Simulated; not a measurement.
## Molecular dynamics, with input and output: AlBH$_{3}$F (part 3 of 3)

AlBH$_{3}$F; RKS B3LYP/6-31G. It belongs to a series of runs on one base structure; here: dynamics from the start.

Geometry of the input (Å):
```
B  -0.8258  0.4304  -0.6822
Al 0.7053  -0.3088  0.6005
F  1.1601  -1.9666  0.4843
H  -1.9831  0.3866  -0.3784
H  -0.5782  0.9430  -1.7355
H  1.5217  0.5153  1.7112
```

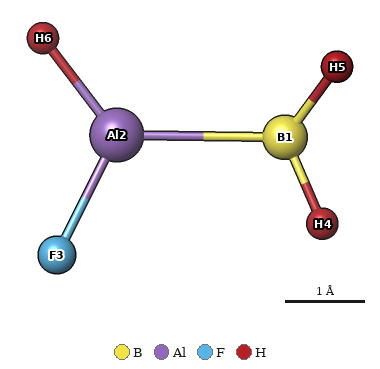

Fig. 1: The geometry at step 95 of the log (ball-and-stick view, seen on its broad side; atoms are numbered from 1 in the order of the input).

Trajectory as extended XYZ, continued
```
6
Properties=species:S:1:pos:R:3:forces:R:3 step=40 time_fs=40.0 energy=-10038.06894 temperature=1478.5
B    -0.7701    0.3465   -0.6771    0.1005   1.9912   0.0378
Al    0.6633   -0.2979    0.6788   -0.1148  -1.0250  -0.5739
F     1.1921   -1.9318    0.3648    0.1345   0.5682   0.4294
H    -0.9638    1.5975   -0.7417   -0.0630  -1.4446  -0.1564
H    -1.2957   -0.4204   -1.3720   -0.7019  -0.2670  -0.6272
H     1.1416    0.6225    1.8137    0.6445   0.1772   0.8903
6
Properties=species:S:1:pos:R:3:forces:R:3 step=45 time_fs=45.0 energy=-10038.05654 temperature=1532.6
B    -0.7538    0.3083   -0.6581   -0.8389   0.4896  -1.3671
Al    0.6535   -0.2883    0.6677    0.6377  -0.9856   1.5876
F     1.1933   -1.9130    0.3574    0.2665   0.3983   0.2534
H    -0.5958    1.4957   -0.8637   -0.6209  -0.2705  -0.3830
H    -1.5740   -0.3843   -1.2817    0.5746   0.7973   0.6182
H     1.1171    0.4852    2.0795   -0.0190  -0.4291  -0.7091
6
Properties=species:S:1:pos:R:3:forces:R:3 step=50 time_fs=50.0 energy=-10038.02084 temperature=1443.6
B    -0.7535    0.2844   -0.6636   -0.3310   0.8007  -0.7438
Al    0.6485   -0.2877    0.6693    0.3944  -1.0716   2.2427
F     1.1979   -1.8892    0.3530    0.4236  -0.0466  -0.0365
H    -0.3484    1.3268   -1.0877   -0.5305   0.2747  -0.6082
H    -1.7600   -0.2059   -1.0900    0.1683   0.1318   0.1718
H     1.1011    0.2670    2.2091   -0.1249  -0.0890  -1.0260
6
Properties=species:S:1:pos:R:3:forces:R:3 step=55 time_fs=55.0 energy=-10038.05823 temperature=1436.4
B    -0.7581    0.2798   -0.6883    0.4309   2.0653  -1.0949
Al    0.6465   -0.2965    0.6888   -0.4954  -1.0207   0.4292
F     1.2077   -1.8665    0.3482    0.5230  -0.6304  -0.3494
H    -0.2475    1.1924   -1.4193   -0.9064  -1.0058   0.3637
H    -1.9107    0.0124   -0.8518    0.1428  -0.1114  -0.0237
H     1.0666    0.0411    2.1358    0.3051   0.7030   0.6751
6
Properties=species:S:1:pos:R:3:forces:R:3 step=60 time_fs=60.0 energy=-10038.21237 temperature=1604.4
B    -0.7574    0.3156   -0.7316   -1.0730   0.4990   0.2202
Al    0.6408   -0.3132    0.7127   -0.6483  -0.1208   0.2497
F     1.2236   -1.8524    0.3394    0.5206  -1.0138  -0.4786
H    -0.3362    0.8773   -1.6920   -0.1430   0.0157  -0.3192
H    -2.0012    0.1952   -0.6350    1.2141  -0.0103  -0.1230
H     1.0924   -0.0308    2.1826    0.1297   0.6301   0.4510
6
Properties=species:S:1:pos:R:3:forces:R:3 step=65 time_fs=65.0 energy=-10038.20383 temperature=1382.9
B    -0.7706    0.3634   -0.7740    1.3209  -0.1630  -0.6959
Al    0.6303   -0.3300    0.7380   -0.0957   0.7641   0.8675
F     1.2449   -1.8509    0.3254    0.3726  -0.8704  -0.2973
H    -0.4802    0.5450   -1.9667   -0.2345   0.0035   1.0264
H    -1.8851    0.3687   -0.4487   -0.9832   0.1680   0.0465
H     1.1410    0.0392    2.3121   -0.3801   0.0978  -0.9472
6
Properties=species:S:1:pos:R:3:forces:R:3 step=70 time_fs=70.0 energy=-10038.12781 temperature=1056.6
B    -0.7667    0.4031   -0.8215   -0.5715  -0.9817   0.9242
Al    0.6194   -0.3399    0.7675   -0.0224   0.5702  -0.5090
F     1.2691   -1.8597    0.3090    0.0995  -0.2971   0.0526
H    -0.6550    0.2556   -2.0301    0.0216   0.4709   0.6977
H    -1.8855    0.5671   -0.2974    0.6918   0.2416  -0.8173
H     1.1111    0.1346    2.2517   -0.2191  -0.0039  -0.3482
6
Properties=species:S:1:pos:R:3:forces:R:3 step=75 time_fs=75.0 energy=-10038.02674 temperature=756.7
B    -0.7698    0.4212   -0.8455   -0.2227  -1.0020   2.0938
Al    0.6086   -0.3448    0.7899   -0.2885  -0.2703  -2.4210
F     1.2930   -1.8715    0.2944   -0.1349   0.3272   0.4341
H    -0.8146    0.0732   -1.9641    0.2940   0.2673  -0.6077
H    -1.7857    0.8092   -0.3158    0.0948   0.3896  -0.4848
H     1.0417    0.2338    2.1383    0.2573   0.2882   0.9856
6
Properties=species:S:1:pos:R:3:forces:R:3 step=80 time_fs=80.0 energy=-10038.13894 temperature=904.7
B    -0.7781    0.4150   -0.8299   -0.3098  -0.7567   0.4037
Al    0.5965   -0.3509    0.7929    0.0060  -0.1340  -1.2758
F     1.3141   -1.8789    0.2857   -0.2394   0.7236   0.6370
H    -0.8970   -0.0220   -1.9738    0.4158   0.3848   0.6843
H    -1.6619    1.1362   -0.4456    0.1558   0.1557  -0.2050
H     1.0160    0.3702    2.1955   -0.0285  -0.3733  -0.2441
6
Properties=species:S:1:pos:R:3:forces:R:3 step=85 time_fs=85.0 energy=-10038.10558 temperature=798.7
B    -0.7925    0.3977   -0.8009   -0.5207   1.6229   1.1009
Al    0.5844   -0.3581    0.7839   -0.0609  -0.0579  -0.5018
F     1.3317   -1.8772    0.2851   -0.2571   0.8233   0.6200
H    -0.8902   -0.0463   -1.8819    0.0535  -0.4133  -0.4603
H    -1.4974    1.4534   -0.6168    0.8629  -1.3379  -0.0697
H     0.9913    0.4246    2.2153   -0.0776  -0.6371  -0.6890
6
Properties=species:S:1:pos:R:3:forces:R:3 step=90 time_fs=90.0 energy=-10038.15182 temperature=858.0
B    -0.8143    0.4070   -0.7547    1.2676  -0.4777  -0.6699
Al    0.5717   -0.3661    0.7696   -0.5872  -0.6026  -1.1389
F     1.3458   -1.8655    0.2921   -0.1977   0.6577   0.4386
H    -0.8679   -0.1400   -1.8387   -0.2843  -0.1229   0.4952
H    -1.1771    1.5215   -0.7947   -0.5214   0.5157   0.3476
H     0.9578    0.3459    2.1050    0.3230   0.0299   0.5274
6
Properties=species:S:1:pos:R:3:forces:R:3 step=95 time_fs=95.0 energy=-10038.10262 temperature=755.3
B    -0.8123    0.4144   -0.7196    1.3454   0.5042  -0.9521
Al    0.5543   -0.3788    0.7464   -0.5096  -0.2594  -0.3561
F     1.3572   -1.8460    0.3044   -0.0493   0.1902   0.1023
H    -0.9143   -0.2667   -1.7142   -0.6155   0.1036   0.3011
H    -0.9389    1.6214   -0.8989   -0.4382  -0.6680   0.3582
H     0.9931    0.2633    2.0981    0.2672   0.1294   0.5466
6
Properties=species:S:1:pos:R:3:forces:R:3 step=100 time_fs=100.0 energy=-10038.15528 temperature=873.7
B    -0.7803    0.4292   -0.7042    0.8358   0.0429  -0.6419
Al    0.5330   -0.3934    0.7208    0.4073   0.6642   1.5695
F     1.3682   -1.8241    0.3180    0.1511  -0.4142  -0.2347
H    -1.1056   -0.3773   -1.5243   -0.6044   0.2744  -0.0762
H    -0.8138    1.6134   -0.9237   -0.4295  -0.2890   0.0816
H     1.0804    0.2019    2.1963   -0.3603  -0.2783  -0.6983
6
Properties=species:S:1:pos:R:3:forces:R:3 step=105 time_fs=105.0 energy=-10038.18547 temperature=971.7
B    -0.7319    0.4396   -0.7036   -0.9536  -1.5808  -0.7816
Al    0.5146   -0.4031    0.7073    0.8952   0.5282   1.4081
F     1.3812   -1.8068    0.3290    0.2688  -0.8104  -0.4435
H    -1.4184   -0.4025   -1.3291    0.4084   1.0817   0.4078
H    -0.7856    1.5763   -0.9384   -0.1781   0.7339  -0.3217
H     1.0936    0.0874    2.1621   -0.4407   0.0473  -0.2692
6
Properties=species:S:1:pos:R:3:forces:R:3 step=110 time_fs=110.0 energy=-10038.10146 temperature=874.9
B    -0.7014    0.4257   -0.7196   -1.6228   1.5031  -0.2497
Al    0.5033   -0.4088    0.7050    0.7691  -0.1608  -0.1943
F     1.3978   -1.7992    0.3348    0.2774  -0.8504  -0.4724
H    -1.6710   -0.2092   -1.0567    0.2307   0.0465  -0.2626
H    -0.7909    1.6393   -1.0109    0.4113  -1.1476   0.0240
H     1.0122   -0.0121    2.0884   -0.0657   0.6091   1.1551
6
Properties=species:S:1:pos:R:3:forces:R:3 step=115 time_fs=115.0 energy=-10038.13023 temperature=1022.4
B    -0.7063    0.4340   -0.7407   -1.8961  -0.3642   1.0166
Al    0.4990   -0.4153    0.7031    0.8878  -0.0859   0.5127
F     1.4187   -1.8020    0.3350    0.2066  -0.5331  -0.2576
H    -1.8589    0.0251   -0.8174    0.5756  -0.2870  -0.2764
H    -0.7056    1.5233   -1.1082    0.6109   1.0931  -0.8117
H     0.8901    0.0083    2.2212   -0.3849   0.1771  -0.1836
6
Properties=species:S:1:pos:R:3:forces:R:3 step=120 time_fs=120.0 energy=-10038.21710 temperature=1358.6
B    -0.7520    0.4478   -0.7449   -0.3704   1.7236   0.2409
Al    0.5021   -0.4232    0.7053    0.4133   0.0509   0.9537
F     1.4435   -1.8118    0.3318    0.0693  -0.0877   0.0069
H    -1.9342    0.2107   -0.6387    0.2353  -0.1348  -0.4244
H    -0.4807    1.5149   -1.3562   -0.1656  -1.3012   0.3097
H     0.6804    0.0771    2.3368   -0.1817  -0.2507  -1.0868
6
Properties=species:S:1:pos:R:3:forces:R:3 step=125 time_fs=125.0 energy=-10038.25753 temperature=1691.2
B    -0.8087    0.4936   -0.7422    1.6031   0.6476  -0.1350
Al    0.5090   -0.4314    0.7152   -0.4693  -0.1767  -0.4360
F     1.4713   -1.8236    0.3283   -0.1050   0.3422   0.2381
H    -1.9701    0.3792   -0.5443   -0.3473   0.1155  -0.3950
H    -0.2770    1.2767   -1.5751   -0.9841  -0.7952   0.6690
H     0.4131    0.1003    2.2317    0.3027  -0.1334   0.0590
6
Properties=species:S:1:pos:R:3:forces:R:3 step=130 time_fs=130.0 energy=-10037.97331 temperature=1418.1
B    -0.8423    0.5561   -0.7373    0.4057  -1.4516   0.7613
Al    0.5126   -0.4420    0.7221   -0.9375  -0.1732  -1.2908
F     1.5001   -1.8322    0.3276   -0.3039   0.6661   0.3677
H    -2.0494    0.5891   -0.5411    0.7068   0.2870  -0.2759
H    -0.2525    0.8465   -1.7086   -0.3624   0.7235  -0.7146
H     0.1873    0.0940    2.1361    0.4913  -0.0519   1.1524
6
Properties=species:S:1:pos:R:3:forces:R:3 step=135 time_fs=135.0 energy=-10037.77979 temperature=1263.1
B    -0.8610    0.5941   -0.7252    1.7221  -1.6210  -1.8914
Al    0.5078   -0.4544    0.7199   -1.2373   0.4563   0.2607
F     1.5274   -1.8328    0.3315   -0.4890   0.8563   0.3295
H    -2.0085    0.8854   -0.5972    0.0689   0.2713   0.2260
H    -0.3642    0.5247   -1.9158   -0.9045   0.6346   1.3844
H     0.0723    0.0573    2.2553    0.8397  -0.5975  -0.3091
6
Properties=species:S:1:pos:R:3:forces:R:3 step=140 time_fs=140.0 energy=-10037.96728 temperature=1857.8
B    -0.8500    0.6007   -0.7465   -0.3868  -0.3998  -0.0279
Al    0.4917   -0.4645    0.7187   -0.8317   0.1985   0.5458
F     1.5507   -1.8223    0.3400   -0.5858   0.9180   0.1851
H    -1.8956    1.2579   -0.6090    1.0092  -0.3869   0.4438
H    -0.6714    0.3236   -1.8846    0.1925   0.0767  -0.4271
H     0.1430   -0.1139    2.3358    0.6025  -0.4066  -0.7197
6
Properties=species:S:1:pos:R:3:forces:R:3 step=145 time_fs=145.0 energy=-10038.16510 temperature=2393.8
B    -0.8403    0.5970   -0.7741   -0.2100  -0.0851  -0.0416
Al    0.4672   -0.4737    0.7211   -0.0644  -0.4759  -0.7858
F     1.5679   -1.7993    0.3513   -0.5357   0.8022  -0.1540
H    -1.5631    1.5714   -0.5263    0.7051  -0.6448   0.0242
H    -0.9924    0.1352   -1.8925    0.1586   0.1776   0.4416
H     0.3572   -0.3866    2.2811   -0.0536   0.2259   0.5156
6
Properties=species:S:1:pos:R:3:forces:R:3 step=150 time_fs=150.0 energy=-10037.98708 temperature=1883.3
B    -0.8357    0.5901   -0.7995    0.2837  -0.5342   0.2166
Al    0.4416   -0.4867    0.7183    0.2069  -0.8341  -0.2697
F     1.5787   -1.7666    0.3605   -0.2662   0.4302  -0.5977
H    -1.0726    1.7411   -0.4428   -0.1295  -0.6184  -0.6995
H    -1.2603   -0.0011   -1.8297    0.3559   0.9388   1.1392
H     0.5665   -0.6131    2.3102   -0.4509   0.6178   0.2111
```

Results in brief

| quantity | value |
| --- | --- |
| outcome | finished |
| mean temperature over the second half | 1227 K |
| trajectory | 150 steps, 150 fs |
| ensemble | nvt_nose_hoover |
| temperature in the input | 1000.0 K |
| time step | 1.0 fs |
| potential energy (last step) | −10037.9873 eV |
| mean-field energy (last step) | −10037.9873 eV |
| largest force (length of the vector) (last step) | 1.518 eV/Å |
| wall time | 2.3 min |
| peak memory | 0.11 GiB |

So short a trajectory is not equilibrated.

Hardware used: one thread of Intel Xeon at 2.6 GHz (Ice Lake). The host was shared with other jobs. The program was a development build.
